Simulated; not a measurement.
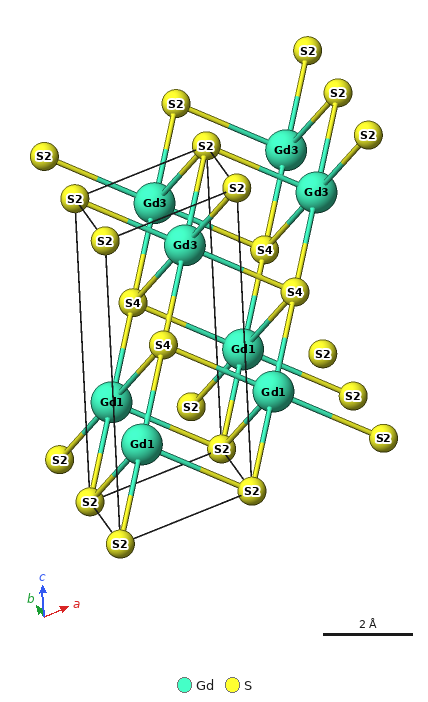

*The structure (ball-and-stick view of the reduced cell, repeated 2 × 2 × 1, seen slightly off an axis; atoms are numbered from 1 in the order of the input).*

Near neighbours in the crystal (not all of them lie inside the picture): Gd has 6 S at 2.80 Å; S has 6 Gd at 2.80 Å.

# Run report: GdS, single-point calculation (part 1 of 2)

The run: single-point calculation of GdS (4 atoms in the cell). Method and program: DFT, RPBE, plane waves, PAW, spin-polarised.

The structure was built on a prototype by a generator; it need not be a known phase. Figures and captions count atoms from 1; the log counts them from 0 in places.

**The input**
```yaml
crystal:
  lattice:
    - [0.0, 2.8003623393, 2.8003623393]
    - [2.8003623393, 0.0, 2.8003623393]
    - [5.6164501479, 5.6164501479, -0.0157254693]
  atoms:
    - { symbol: Gd, position: [0.5, 0.5, 0.25], spin: 7.0 }
    - { symbol: S, position: [3.4e-09, 3.4e-09, -5.1e-09] }
    - { symbol: Gd, position: [0.5, 0.5, 0.75], spin: -7.0 }
    - { symbol: S, position: [-3.4e-09, -3.4e-09, 0.5000000051] }
basis:
  ecutwfc: 420
  ecutrho_ratio: 4
kpoints:
  mp_grid: { grid: [10, 10, 5] }
hamiltonian:
  xc: rpbe
scf:
  occupations: { method: gaussian, width: 0.05 }
output:
  forces: true
  stress: true
  write_density: true
  write_potential: true
  elf: true
  volumetric_format: npy
magnetization:
  spin_polarized: true
```

Hardware: 2 threads of Intel Xeon @ 2.50GHz (Skylake/Cascade Lake), 64 GiB of memory available, shared host.

Launch command:
```bash
dft run input.yaml --threads 2 --pin off --max-ram 2662MiB --backend cpu --events-out ev --progress --plain --runs-dir out
```

**What the program printed**
```
Engine: dft, x86_64-unknown-linux-gnu
Pseudopotentials: kind: paw
Pseudopotential: Gd, paw, valence charge 18, recommended cutoff 420 eV (normal), Gd.paw
Pseudopotential: S, paw, valence charge 6, recommended cutoff 420 eV (normal), S.paw
Functional definition: RPBE
  parameter kappa = 0.804
  parameter beta = 0.06672455060314922
  exchange = rpbe_x(kappa = kappa, mu = beta*pi^2/3)
  correlation = pbe_c(beta = beta)
Crystal: 4 atoms, lattice volume = 88.212 Å³
Basis set: ecut = 420 eV, 1737 PW (Γ), exchange–correlation on 54×54×108 points (8 copies of the dense FFT grid, shifted against one another)
Bands: 38, of which v1, the nominal top of the filled ones, is band 24 counted from 1 (23 counted from 0)
Symmetry: 12 space group operations
Space group: R-3m (ITA 166), of the structure as read, at distance tolerance 4.5e-5 Å
Magnetic group: BNS 166.102 (UNI 1332), of the structure as read, at distance tolerance 4.5e-5 Å
k-points: 58 of 500
Non-local potential: Gd, projectors of the file, l = 0: 3, l = 1: 2, l = 2: 2, l = 3: 3
Non-local potential: S, projectors of the file, l = 0: 2, l = 1: 2, l = 2: 2
PAW form: soft (Blöchl's): semilocal exchange-correlation on the pseudo side does not see the compensation charge
PAW frozen core: Gd, regenerated for the run's functional, and the local potential with it (the file was generated under x = pbe(κ = 0.804, μ = 0.2195149727645171), c = pbe(β = 0.06672455060314922))
PAW frozen core: S, regenerated for the run's functional, and the local potential with it (the file was generated under x = pbe(κ = 0.804, μ = 0.2195149727645171), c = pbe(β = 0.06672455060314922))
PAW one-centre angular grid: Gd, 590 points (default); XC on 64 Gauss nodes
PAW one-centre angular grid: S, 110 points (default); XC on 64 Gauss nodes
Initial density: superposition of atomic densities (chi_scale 0.1, normalization cell, long waves kept (reshape's long-wave potential 0.00 eV rms))
Starting moments: Σ|m| = 14 μB on 2 of 4 sites
Starting magnetic order: antiferromagnet; a translation exchanges its spin sublattices: spin-degenerate at every k-point
Initial wavefunctions: pseudopotential atomic-orbital guess
Functional: x = rpbe, c = pbe(β = 0.06672455060314922)
WARN: the translation (0, 0, 0.5) carries every atom to within crystal.symmetry.tolerance of an atom of its element with the starting moment reversed, but both spin channels are solved: site 1 translated lies 1.40e-8 (fractional; 6.62e-8 Å) from site 3 (counted from 0 in this solve's list of atoms, which can differ from the deck's where the deck declares a space group, asks for a supercell or sets defects), and one channel is solved only where every such distance is under 5.68e-14 (fractional). A two-channel solve makes about twice the Hamiltonian applications of a one-channel solve. Where the deck types every atom, coordinates typed digit for digit as the partner's plus the translation, between 0 and 1 (0.2553 and 0.7553), lie under that distance; relaxed ones, or ones converted from Cartesian, may not. crystal.symmetry.spin_inversion_symmetry: false solves both channels without this notice (see the input reference for what else it changes)
iter 1 solved again at ethr=2.61e-3 eV; its pass at ethr=3.10e-3 eV (dr2=1.25e0 eV) is discarded
SCF iter   1: F=—  HF=-20505.742834 eV  |F-HF|=—  |Δ(HF+E_count)|=         —  Δρ=2.07e-2 (↑2.07e-2 ↓2.07e-2)  dr2=1.25e0  dr2_m=1.26e-1  M=0.000 μB ∫|m|=13.822 μB  β_m=0.30  ethr=2.61e-3  ⟨swp⟩=1.0  Hψ=21989  notcnv=0
Mixer restart at iter 1: flushing history
preconditioner: auto → Kerker (q_TF=auto, 2.465 Å⁻¹)  [metal: Δε(μ)=0.017 eV  Ē_g=11.566 eV  σ=0.050 eV  W_gap=0.18  n_scr=28 (ndim 8)  ℏωp=26.2 eV  f_vac=0.000  D(μ)=5.04/eV (n_scr^D=48)]
spin=Collinear: Kerker preconditioning applied to the charge; magnetization (m = ρ↑ − ρ↓) channel mixes plain (no charge-response kernel on spin).
SCF iter   2: F=—  HF=-20505.491156 eV  |F-HF|=—  |Δ(HF+E_count)|=   2.52e-1  Δρ=1.41e-2 (↑1.41e-2 ↓1.41e-2)  dr2=4.35e-1  dr2_m=6.70e-2  M=-0.000 μB ∫|m|=13.851 μB  β_m=0.45  ethr=2.61e-3  ⟨swp⟩=4.0  Hψ=9213  notcnv=0
SCF iter   3: F=—  HF=-20505.442230 eV  |F-HF|=—  |Δ(HF+E_count)|=   4.89e-2  Δρ=7.05e-3 (↑7.05e-3 ↓7.05e-3)  dr2=6.90e-2  dr2_m=2.10e-2  M=-0.000 μB ∫|m|=13.888 μB  β_m=0.59  ethr=9.06e-4  ⟨swp⟩=2.9  Hψ=6731  notcnv=0  defer=650
SCF iter   4: F=—  HF=-20505.493906 eV  |F-HF|=—  |Δ(HF+E_count)|=   5.17e-2  Δρ=3.36e-3 (↑3.36e-3 ↓3.35e-3)  dr2=2.36e-2  dr2_m=3.67e-3  M=-0.000 μB ∫|m|=13.971 μB  β_m=0.79  ethr=1.44e-4  ⟨swp⟩=3.0  Hψ=8865  notcnv=0  defer=650
SCF iter   5: F=—  HF=-20505.539851 eV  |F-HF|=—  |Δ(HF+E_count)|=   4.59e-2  Δρ=1.51e-3 (↑1.49e-3 ↓1.51e-3)  dr2=5.39e-3  dr2_m=9.69e-4  M=0.000 μB ∫|m|=14.096 μB  β_m=0.90  ethr=4.92e-5  ⟨swp⟩=3.0  Hψ=9018  notcnv=0  defer=650
SCF iter   6: F=—  HF=-20505.540697 eV  |F-HF|=—  |Δ(HF+E_count)|=   8.46e-4  Δρ=3.33e-4 (↑3.33e-4 ↓3.23e-4)  dr2=3.90e-4  dr2_m=1.18e-6  M=-0.000 μB ∫|m|=14.128 μB  β_m=0.95  ethr=1.12e-5  ⟨swp⟩=2.0  Hψ=9024  notcnv=0  defer=651
SCF iter   7: F=—  HF=-20505.540799 eV  |F-HF|=—  |Δ(HF+E_count)|=   1.03e-4  Δρ=1.77e-4 (↑9.23e-5 ↓1.77e-4)  dr2=4.69e-5  dr2_m=7.12e-6  M=0.000 μB ∫|m|=14.119 μB  β_m=0.79  ethr=8.12e-7  ⟨swp⟩=2.0  Hψ=7640  notcnv=0  defer=654
SCF iter   8: F=—  HF=-20505.540797 eV  |F-HF|=—  |Δ(HF+E_count)|=   2.12e-6  Δρ=8.43e-5 (↑8.43e-5 ↓7.09e-5)  dr2=1.13e-5  dr2_m=2.78e-6  M=-0.000 μB ∫|m|=14.119 μB  β_m=0.85  ethr=9.77e-8  ⟨swp⟩=2.0  Hψ=7109  notcnv=0  defer=656
SCF iter   9: F=—  HF=-20505.540828 eV  |F-HF|=—  |Δ(HF+E_count)|=   3.08e-5  Δρ=1.22e-5 (↑1.18e-5 ↓1.22e-5)  dr2=5.57e-7  dr2_m=9.07e-10  M=-0.000 μB ∫|m|=14.123 μB  β_m=0.93  ethr=2.36e-8  ⟨swp⟩=2.3  Hψ=7250  notcnv=0  defer=656
SCF iter  10: F=—  HF=-20505.540828 eV  |F-HF|=—  |Δ(HF+E_count)|=   6.36e-7  Δρ=1.37e-5 (↑1.31e-5 ↓1.37e-5)  dr2=6.16e-7  dr2_m=3.04e-9  M=-0.000 μB ∫|m|=14.123 μB  β_m=0.93  ethr=1.16e-9  ⟨swp⟩=2.0  Hψ=7200  notcnv=0  defer=656
SCF iter  11: F=—  HF=-20505.540828 eV  |F-HF|=—  |Δ(HF+E_count)|=   6.19e-8  Δρ=2.08e-6 (↑1.98e-6 ↓2.08e-6)  dr2=1.05e-8  dr2_m=7.70e-10  M=0.000 μB ∫|m|=14.123 μB  β_m=0.93  ethr=1.16e-9  ⟨swp⟩=2.0  Hψ=7210  notcnv=0  defer=656
SCF iter  12: F=-20505.540828 eV  HF=-20505.540828 eV  |F-HF|=1.67e-10  |Δ(HF+E_count)|=   1.41e-8  Δρ=1.63e-6 (↑1.63e-6 ↓7.44e-7)  dr2=2.56e-9  dr2_m=6.74e-10  M=-0.000 μB ∫|m|=14.123 μB  ethr=2.19e-11  ⟨swp⟩=11.7  Hψ=29719  notcnv=0
SCF 1 converged in 12 iterations: F = -20505.540828 eV  dr2 = 2.56e-9
  greatest PAW one-centre occupation: 0.999 electrons in one spin orbital (limit 2), on the Gd atom at site 2 (counted from 0), in its partial waves of l = 0
```

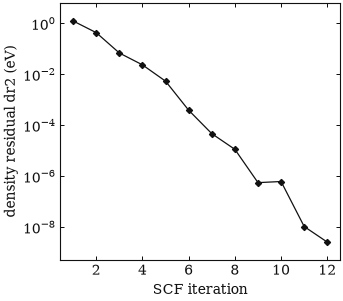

*Convergence of the self-consistent field: density residual dr2 against the SCF iteration.*

The residual falls almost steadily, with no more than small rises.

```
SCF converged after 12 iterations
Magnetization: -0.0000 μB (24.0000 up, 24.0000 down)
Absolute magnetization: 14.1229 μB (∫|ρ↑−ρ↓|, with the PAW one-centre terms)
Spin contamination: 6.9881 ħ² per cell (⟨S²⟩ above its minimum at these occupations)
Per-site moments (μB) at R_I (Å): [(6.841140265062891, 1.1567734353527968), (1.351234837111507e-7, 1.1567734195323969), (-6.841147621335343, 1.1567734195323969), (1.3512348350559973e-7, 1.1567734195323969)]
Free energy (F): -20505.540828 eV
Harris-Foulkes:  -20505.540828 eV  (|F-HF|=1.67e-10)
Internal energy: -20505.538274 eV  (E = F + TS)
E sigma→0 (E₀):  -20505.539551 eV
Entropy (-TS):   -0.002555 eV (-0.639 meV/atom)
Fermi energy:    13.659374 eV
--- Per-component energies (eV) ---
  E_band       = 36.850002
  E_kinetic    = 1021.873500
  E_local      = -4340.193695  (includes V_loc(G=0)·N_el)
  E_nonlocal   = 642.355067
  E_hartree    = 1809.407363
  E_xc         = -664.209265
  E_vxc        = -683.853850  (∫ρ·V_xc dr)
  E_paw        = -14132.422067  (= ΣΔE_a)
  E_vpaw       = -222.147657  (= ΣTr[D̂ρ^β])
  E_aug_tail   = 0.000004  (compensation charges beyond the density's cutoff)
  E_ewald      = -4842.006328
  E_core_change = -0.342852  (= ΣΔE_core)
  E_smearing   = -0.002555  (= −TS)
  E_closure    = -0.000000  (closes the sum)
  Σ components = -20505.540828   (vs F -20505.540828, Δ=0.00e0)
--- Forces (eV/Å), atoms counted from 1 ---
  atom   1  Gd     0.00000000    -0.00000000     0.00000000
  atom   2  S     -0.00000157    -0.00000157     0.00000157
  atom   3  Gd    -0.00000000    -0.00000000     0.00000000
  atom   4  S      0.00000157     0.00000157    -0.00000157
  max |Σ_I F_I| component: 0.00e0 eV/Å
--- Stress (GPa, compression-positive) ---
        2.447988      -0.022969       0.022969
       -0.022969       2.447988       0.022969
        0.022969       0.022969       2.447988
  P = ⅓ Tr σ = 2.4480 GPa (24.480 kbar)
--- Band table (eV; the first three rows and the last of 116) ---
  k-point 0 ↑: bands = ["-31.7846", "-28.6999", "-9.4509", "-9.2025", "-9.2025", "-7.2267", "-6.9592", "-6.9592", "-1.0878", "0.2068", "6.9737", "8.6652", "8.6652", "8.7839", "8.7839", "8.8006", "9.0003", "9.0170", "9.0170", "9.0629", "10.5614", "10.5868", "10.5868", "13.8408", "13.8831", "13.8831", "13.9908", "14.1486", "14.1486", "14.2806", "14.2909", "14.3774", "14.3774", "14.7922", "14.7922", "14.9386", "16.5135", "16.7920"]
  k-point 1 ↑: bands = ["-31.7846", "-28.6999", "-9.4436", "-9.2025", "-9.2025", "-7.2442", "-6.9593", "-6.9593", "-0.9700", "0.0739", "7.2025", "8.6491", "8.6491", "8.7563", "8.9011", "8.9011", "8.9991", "9.0160", "9.0160", "9.0629", "10.1448", "10.3553", "10.3553", "13.6430", "13.9208", "13.9208", "14.1425", "14.2196", "14.2196", "14.2909", "14.3360", "14.3360", "14.3680", "15.3443", "15.3443", "15.4800", "15.6971", "16.5810"]
  k-point 2 ↑: bands = ["-31.7845", "-28.6999", "-9.4317", "-9.2025", "-9.2025", "-7.2726", "-6.9594", "-6.9594", "-0.6609", "-0.2585", "7.8005", "8.4844", "8.6393", "8.6393", "8.9958", "9.0145", "9.0145", "9.0629", "9.1617", "9.1617", "9.5246", "9.9213", "9.9213", "13.5029", "13.9461", "13.9461", "14.1742", "14.1847", "14.1847", "14.2909", "14.6026", "14.7692", "14.7692", "15.0407", "15.7002", "15.7002", "16.4924", "16.4924"]
  k-point 57 ↓: bands = ["-31.7692", "-28.6787", "-9.4482", "-9.3870", "-9.3289", "-7.3021", "-7.2113", "-7.0955", "-0.2301", "-0.0878", "7.7016", "8.1877", "8.6845", "8.7830", "8.7912", "8.8244", "9.0059", "9.0376", "9.0800", "9.1095", "9.1852", "9.2347", "9.2444", "13.9326", "13.9452", "14.0048", "14.0308", "14.1514", "14.1646", "14.2002", "15.1395", "15.1534", "15.4718", "16.2253", "16.6201", "16.8871", "17.3656", "17.7286"]
```

The run behind this (4 atoms in its input) took 21 s (wall time) on 2 threads of Intel Xeon Platinum 8259CL (Skylake/Cascade Lake). The machine was shared, and the program was a development build.
